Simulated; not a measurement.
# TiAsSe3: what a guessed cell relaxes into, part 2 of 2

Where does this trial cell of TiAsSe3 go when cell and atoms are let free?

DFT PBE, scalar-relativistic, plane waves, PAW. Earlier steps stand in the parts before.

## (4) Full relaxation

The end of the coarse run is made exact in the group found at a tolerance of 0.06 Å and reduced to its primitive cell.

Input file input.yaml:

```yaml
crystal:
  lattice:
    - [4.9927497476, 0.0, 0.0]
    - [0.0, 4.9927497476, 0.0]
    - [0.0, 0.0, 4.9927497476]
  atoms:
    - { symbol: Ti, position: [0.0, 0.0, 0.0], spin: 2.02 }
    - { symbol: As, position: [0.5, 0.5, 0.5] }
    - { symbol: Se, position: [0.5, 0.0, 0.5] }
    - { symbol: Se, position: [0.0, 0.5, 0.5] }
    - { symbol: Se, position: [0.5, 0.5, 0.0] }
basis:
  ecutwfc: 420
kpoints:
  mp_grid: { grid: [8, 8, 8] }
hamiltonian:
  xc: pbe
scf:
  occupations: { method: gaussian, width: 0.1 }
output:
  forces: true
  stress: true
  eigenvalues: true
  populations: true
  write_density: true
  write_potential: true
  elf: true
  volumetric_format: npy
magnetization:
  spin_polarized: true
relax:
  adjacent_minimum: "off"
  f_tol: 0.01
  max_steps: 80
  cell: { stress_tol: 0.05 }
```

Run with:

```bash
$ dft run input.yaml --threads 1 --pin off --max-ram 2560MiB --backend cpu --events-out ev --progress --plain --runs-dir out
```

Log, cut to the lines that bear on the results:

```text
Warning: where an SCF of this run starts from atoms to list the orders of its open shells, Ti (site 0, from 0) starts with 2.00 μB on its 3d shell, in the place of the 2.02 μB that the deck gives it: its open shells can hold no more by Hund's first rule. To start from spheres of the given [...]
Warning: RAYON_NUM_THREADS=1 ignored (pool sized by the plan → 1); use --threads N
[...]
Pseudopotentials: kind: paw
Pseudopotential: Ti, paw, valence charge 12, recommended cutoff 420 eV (normal), Ti.paw
Pseudopotential: As, paw, valence charge 15, recommended cutoff 420 eV (normal), As.paw
Pseudopotential: Se, paw, valence charge 16, recommended cutoff 420 eV (normal), Se.paw
Functional definition: PBE
[...]
Crystal: 5 atoms, lattice volume = 124.457 Å³
Basis set: ecut = 420 eV, 2469 PW (Γ), exchange–correlation on 72×72×72 points (8 copies of the dense FFT grid, shifted against one another)
Bands: 47, of which v1, the nominal top of the filled ones, is band 38 counted from 1 (37 counted from 0)
Symmetry: 48 space group operations
[...]
--- Relaxed structure (2 steps of the walk, 2 accepted, 1 SCFs on fresh bases) ---
  F+E_penalty+E_count = -23761.06028132 eV   max|allowed force component| = 6.626e-30 eV/Å   (the final SCF, on the basis selected at the relaxed cell)
  cell:  # Å, volume = 123.7845 Å³
    - [4.983740488282867, -4.81482486096809e-35, -3.209883240645393e-35]
    - [-4.81482486096809e-35, 4.983740488282867, 0.0]
    - [-3.209883240645393e-35, 0.0, 4.983740488282867]
  atoms:
    - { symbol: Ti, position: [-3.053817267808141e-36, 1.4063632154379598e-37, 2.9131809462643447e-37] }
    - { symbol: As, position: [0.49999999999999994, 0.49999999999999994, 0.49999999999999994] }
    - { symbol: Se, position: [0.49999999999999994, -6.62999801563609e-37, 0.49999999999999994] }
    - { symbol: Se, position: [-2.4109083693222116e-37, 0.49999999999999994, 0.49999999999999994] }
    - { symbol: Se, position: [0.49999999999999994, 0.49999999999999994, -3.1140899770411914e-37] }
--- Löwdin populations: 5 sites ---
  site symbol       q [e]    m [muB]
     0     Ti     11.0479     1.9517
     1     As     14.5732    -0.0109
     2     Se     16.3569    -0.2313
     3     Se     16.3569    -0.2313
     4     Se     16.3569    -0.2313
  spilling = 0.004108 (of n_electrons = 75.000000)
```

Run time: 2.2 min. Hardware: 1 thread of Arm Neoverse V1, shared host; peak memory 0.64 GiB.

Relaxation path:

```csv
step,energy from step 1 (eV/cell),largest force component (eV/Å),pressure (GPa),volume (Å³)
1,0.0000,0.0000,-0.31,124.46
2,-0.0008,0.0000,-0.03,123.78
3,-0.0007,0.0000,-0.03,123.78
```

Step 1 is the start. Step 3 repeats the geometry before it on a plane-wave basis chosen anew for that cell, so its energy need not be comparable with the rows above.

|  | before | after | change |
| --- | --- | --- | --- |
| a (Å) | 4.993 | 4.984 | -0.2 % |
| b (Å) | 4.993 | 4.984 | -0.2 % |
| c (Å) | 4.993 | 4.984 | -0.2 % |
| volume (Å³/atom) | 24.89 | 24.76 | -0.5 % |
| shortest distance (Å) | 2.496 | 2.492 | -0.2 % |
| space group (0.01 Å) | Pm-3m | Pm-3m | same |

The run keeps the 48 symmetry operations of the start, so it could not have lowered the symmetry.

By site:

| atom | moment in the atom's sphere (μB) | Löwdin electrons |
| --- | --- | --- |
| Ti1 | 1.76 | 11.05 |
| As2 | -0.01 | 14.57 |
| Se3 | -0.14 | 16.36 |
| Se4 | -0.14 | 16.36 |
| Se5 | -0.14 | 16.36 |

The Löwdin counts miss 0.31 of the 75 electrons, which the atomic orbitals do not span, so they are no charges.

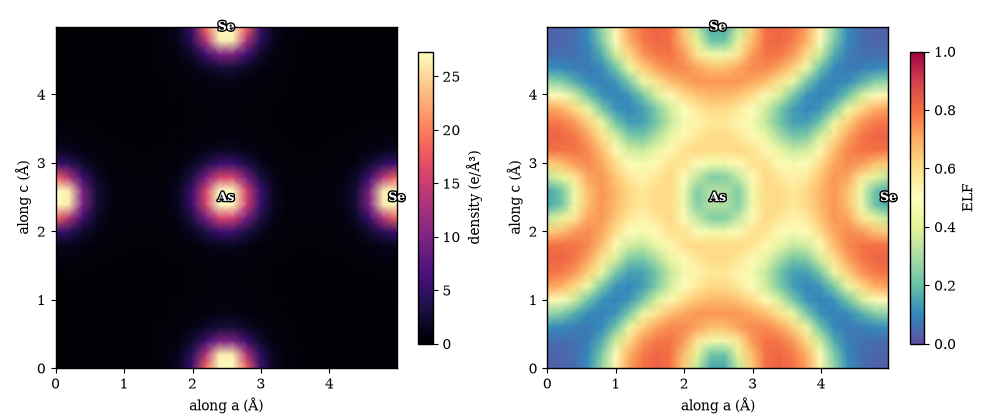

Density (left) and ELF (right) in a lattice plane of the grid's cell (edges 4.98 and 4.98 Å, at 0.500 of the third edge), which holds As and Se. Only atoms in the plane are labelled; the density scale stops at 27.33 e/Å³. Both are smooth fields of the valence electrons: close to the nuclei they are not physical.

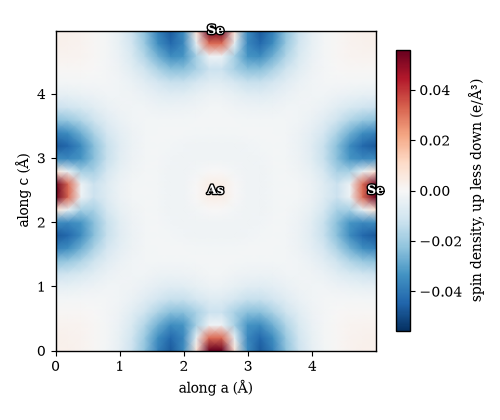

Spin density in a lattice plane of the grid's cell (edges 4.98 and 4.98 Å, at 0.500 of the third edge), which holds As and Se.

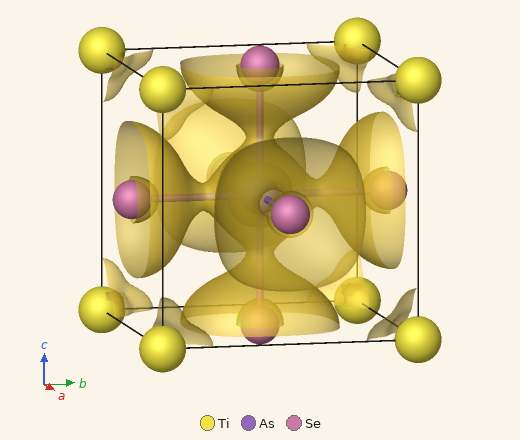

Surface of ELF = 0.55, drawn in one cell.

Outside the cores ELF peaks at 0.83 beside Se, off the lines to its neighbours, 0.9 Å from Se; 0.61 in the shell around As, 0.8 Å from As.

## (5) Results

This closing draws on all 2 parts. Changes of volume or cell count from the first structure of part 1.

| quantity | value |
| --- | --- |
| symmetry at the end (tolerance 0.05 Å) | space group Pm-3m (No. 221) |
| conventional cell | a = 4.984 Å, b = 4.984 Å, c = 4.984 Å, α = 90.00°, β = 90.00°, γ = 90.00° |
| volume | 24.76 Å³/atom |
| energy over the elements | +0.40 eV/atom |
| gap on the mesh | none (metal) |
| total moment | 1.26 μB/cell |

**Reading.** The symmetry goes from space group Cmmm (No. 65) to space group Pm-3m (No. 221), and the volume per atom grows by 14.4 % from the first guess. With a positive formation energy it can't be a ground state. No finished test with a distortion of lower symmetry is shown, so the end may be a saddle point. Other magnetic orders were not searched.
